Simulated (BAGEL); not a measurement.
# CH3F2NSi (SMILES FC(F)=N[SiH3]): HF/STO-3G (density fitting with qzvpp-jkfit)

What is the vertical singlet–triplet gap of CH3F2NSi at HF/STO-3G (density fitting with qzvpp-jkfit)? 

The results are computed with BAGEL 1.2.2.

4 further runs of the same task are left out: 3 that didn't finish, 1 set aside as unsound or not needed.

### 1 The structure to begin with

CH3F2NSi has 8 atoms, charge 0, and is taken as a singlet. As SMILES, `FC(F)=N[SiH3]`. The shape is that of a PBE0-D4/def2-TZVP optimisation.

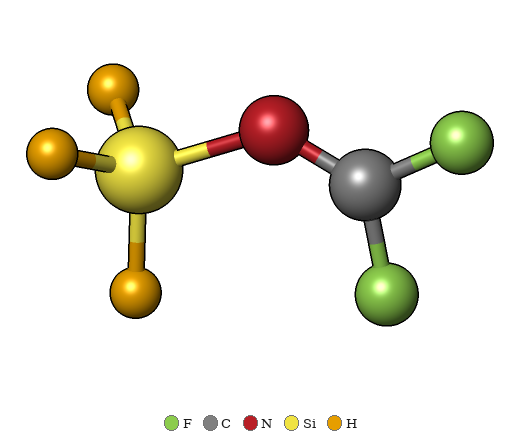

The structure, seen from a chosen angle (fluorine green, carbon grey, nitrogen red, silicon yellow, hydrogen amber).

### 2 A single-point energy at HF/STO-3G (density fitting with qzvpp-jkfit)

File hf.json:

```json
{ "bagel": [

{
  "title": "molecule",
  "basis": "sto-3g",
  "df_basis": "qzvpp-jkfit",
  "angstrom": true,
  "geometry": [
    { "atom": "F", "xyz": [    2.154400,   -1.432200,    0.932000 ] },
    { "atom": "C", "xyz": [    0.973400,   -0.966100,    0.602200 ] },
    { "atom": "F", "xyz": [    0.076200,   -1.822100,    1.064300 ] },
    { "atom": "N", "xyz": [    0.782500,    0.072400,   -0.017600 ] },
    { "atom": "Si", "xyz": [   -0.679000,    0.844400,   -0.540400 ] },
    { "atom": "H", "xyz": [   -0.704100,    2.192700,    0.073000 ] },
    { "atom": "H", "xyz": [   -0.608400,    0.959200,   -2.015800 ] },
    { "atom": "H", "xyz": [   -1.902800,    0.094700,   -0.153800 ] }
  ]
},
{
  "title": "hf"
},
{
  "title": "print",
  "file": "orbitals.molden",
  "orbitals": true
}

]}
```

Run with:

```
$ BAGEL_NUM_THREADS=1 BAGEL hf.json > hf.out
```

Output:

```text
* using 1 threads per process

  ===============================================================
  ===============================================================

  *** Geometry ***

  { "atom" : "F", "xyz" : [      4.071226,     -2.706466,      1.761225 ] },
  { "atom" : "C", "xyz" : [      1.839459,     -1.825664,      1.137993 ] },
  { "atom" : "F", "xyz" : [      0.143997,     -3.443270,      2.011236 ] },
  { "atom" : "N", "xyz" : [      1.478711,      0.136816,     -0.033259 ] },
  { "atom" : "Si", "xyz" : [     -1.283124,      1.595685,     -1.021208 ] },
  { "atom" : "H", "xyz" : [     -1.330556,      4.143602,      0.137950 ] },
  { "atom" : "H", "xyz" : [     -1.149709,      1.812625,     -3.809310 ] },
  { "atom" : "H", "xyz" : [     -3.595771,      0.178957,     -0.290640 ] },

  Number of auxiliary basis functions:      488

  Since a DF basis is specified, we compute 2- and 3-index integrals:
    o Being stored without compression. Storage requirement is 0.004 GB

  Number of basis functions:       32
  Number of electrons      :       48

    * METHOD: MOLECULE                             0.17

  *** RHF ***

  === Nuclear Repulsion ===
   224.8907112618

      * DIIS with orbital gradients will be used.

  === RHF iteration (sto-3g) ===
      0       -574.39633204          0.02362239           0.02
      1       -574.52952290          0.01054344           0.02
      2       -574.55717110          0.00194290           0.02
      3       -574.55902120          0.00075484           0.02
      4       -574.55950904          0.00019459           0.02
      5       -574.55954719          0.00003756           0.02
      6       -574.55954842          0.00000824           0.02
      7       -574.55954847          0.00000215           0.02
      8       -574.55954847          0.00000051           0.02
      9       -574.55954847          0.00000020           0.02
     10       -574.55954847          0.00000005           0.02
     11       -574.55954847          0.00000002           0.02
     12       -574.55954847          0.00000001           0.02
    * SCF iteration converged.

    * Permanent dipole moment:
           (    0.603397,    -0.116743,     0.097125) a.u.

    * METHOD: HF                                   0.35

    * METHOD: PRINT                                0.00

  ===============================================================
```

Wall time 0.83 s (1 thread of Intel Xeon Platinum 8488C (Sapphire Rapids), shared host); peak memory 0.08 GiB.

### 3 The triplet at the same level

File job.json:

```json
{ "bagel": [

{
  "title": "molecule",
  "basis": "sto-3g",
  "df_basis": "qzvpp-jkfit",
  "angstrom": true,
  "geometry": [
    { "atom": "F", "xyz": [    2.154400,   -1.432200,    0.932000 ] },
    { "atom": "C", "xyz": [    0.973400,   -0.966100,    0.602200 ] },
    { "atom": "F", "xyz": [    0.076200,   -1.822100,    1.064300 ] },
    { "atom": "N", "xyz": [    0.782500,    0.072400,   -0.017600 ] },
    { "atom": "Si", "xyz": [   -0.679000,    0.844400,   -0.540400 ] },
    { "atom": "H", "xyz": [   -0.704100,    2.192700,    0.073000 ] },
    { "atom": "H", "xyz": [   -0.608400,    0.959200,   -2.015800 ] },
    { "atom": "H", "xyz": [   -1.902800,    0.094700,   -0.153800 ] }
  ]
},
{
  "title": "uhf",
  "nopen": 2
},
{
  "title": "print",
  "file": "orbitals.molden",
  "orbitals": true
}

]}
```

Run with:

```
$ BAGEL_NUM_THREADS=1 BAGEL job.json > job.out
```

Output:

```text
* using 1 threads per process

  ===============================================================
  ===============================================================

  *** Geometry ***

  { "atom" : "F", "xyz" : [      4.071226,     -2.706466,      1.761225 ] },
  { "atom" : "C", "xyz" : [      1.839459,     -1.825664,      1.137993 ] },
  { "atom" : "F", "xyz" : [      0.143997,     -3.443270,      2.011236 ] },
  { "atom" : "N", "xyz" : [      1.478711,      0.136816,     -0.033259 ] },
  { "atom" : "Si", "xyz" : [     -1.283124,      1.595685,     -1.021208 ] },
  { "atom" : "H", "xyz" : [     -1.330556,      4.143602,      0.137950 ] },
  { "atom" : "H", "xyz" : [     -1.149709,      1.812625,     -3.809310 ] },
  { "atom" : "H", "xyz" : [     -3.595771,      0.178957,     -0.290640 ] },

  Number of auxiliary basis functions:      488

  Since a DF basis is specified, we compute 2- and 3-index integrals:
    o Being stored without compression. Storage requirement is 0.004 GB

  Number of basis functions:       32
  Number of electrons      :       48

    * METHOD: MOLECULE                             0.17

  *** Open-shell HF ***

  === Nuclear Repulsion ===
   224.8907112618

      * DIIS with orbital gradients will be used.

  === UHF iteration (sto-3g) ===
      0       -574.26315354          0.03085238           0.04
      1       -574.37813714          0.00799628           0.04
      2       -574.38980558          0.00309126           0.04
      3       -574.39197987          0.00104694           0.04
      4       -574.39234367          0.00036537           0.04
      5       -574.39243011          0.00013698           0.04
      6       -574.39244372          0.00005182           0.04
      7       -574.39244513          0.00001790           0.05
      8       -574.39244537          0.00000492           0.04
      9       -574.39244540          0.00000232           0.04
     10       -574.39244540          0.00000182           0.04
     11       -574.39244541          0.00000169           0.04
     12       -574.39244541          0.00000157           0.04
     13       -574.39244542          0.00000121           0.04
     14       -574.39244542          0.00000071           0.04
     15       -574.39244543          0.00000037           0.04
     16       -574.39244543          0.00000012           0.04
     17       -574.39244543          0.00000004           0.04
     18       -574.39244543          0.00000002           0.04
     19       -574.39244543          0.00000001           0.04
    * SCF iteration converged.

    * S^2 (UHF) is 2.0079

    * Permanent dipole moment:
           (    0.674094,    -0.722857,     0.456461) a.u.

    * METHOD: UHF                                  0.91

    * METHOD: PRINT                                0.00

  ===============================================================
```

It took 1.4 s on 1 thread of Intel Xeon Platinum 8488C (Sapphire Rapids), shared host; peak memory 0.08 GiB.

### 4 Summary of results

At HF/STO-3G (density fitting with qzvpp-jkfit):

```
                                        quantity          value
                           singlet: total energy  -574.55955 Eh
                          singlet: dipole moment         1.58 D
                            singlet: HOMO energy       -8.99 eV
                            singlet: LUMO energy        8.51 eV
                          singlet: HOMO–LUMO gap       17.50 eV
                           triplet: total energy  -574.39245 Eh
                          triplet: dipole moment         2.77 D
                                   triplet: ⟨S²⟩          2.008
vertical energy of the triplet above the singlet       4.547 eV
```

In words: At this shape the triplet lies 4.55 eV (439 kJ/mol) above the singlet. In a minimal basis such a difference can be off by several eV, whatever the method.
